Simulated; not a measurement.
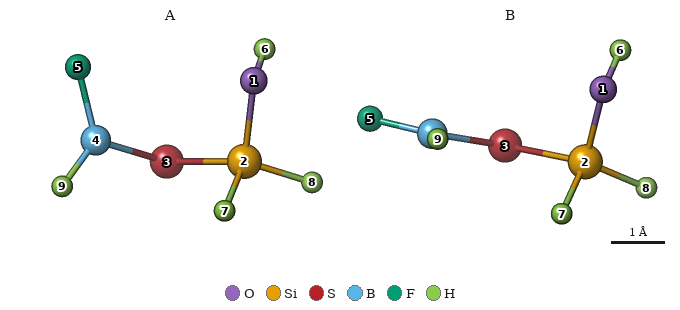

Two geometries of BSiH4SOF (coarse preliminary run), drawn at one scale. One is the start of a relaxation, the other its converged end. A ball-and-stick model, seen face on.

Computed with RKS PBE-D4/def2-SVP. Settings: force threshold 0.03 eV/Å; at most 200 steps.

**Which one is relaxed?**

Structure B is the relaxed one. The start comes from a force field. The atom that moves furthest after the best rigid fit is F5 (1.57 Å). By element the largest moves are F 1.57 Å, H 1.29 Å, S 0.31 Å, O 0.30 Å, B 0.18 Å, Si 0.02 Å. Near-neighbour distances that change, for instance: B4–F5 1.455 → 1.332 Å, S3–B4 1.924 → 1.815 Å, Si2–H8 1.452 → 1.503 Å, O1–H6 1.015 → 0.974 Å. Bond angles that change, for instance: Si2–O1–H6 104.7° → 115.6°, S3–Si2–H8 110.9° → 103.2°, Si2–S3–B4 89.7° → 97.2°. Among other motions, groups turn about S3–B4 by about 85°. After 19 accepted moves (21 points after the start) the energy has fallen by 83.3 kJ/mol. The largest force component goes from 3.2 to 0.011 eV/Å. The line search rejected the trial steps at points 8, 15 of the run, counted from 0.

Timing: the run behind this (9 atoms in its input) took 15 s on 4 threads of Intel Xeon 6975P-C. The command was `dft run in.yaml --threads 4 --pin off --events-out ev --progress --plain --max-ram 10444MiB`. The host was shared with other jobs. The program was a development build.
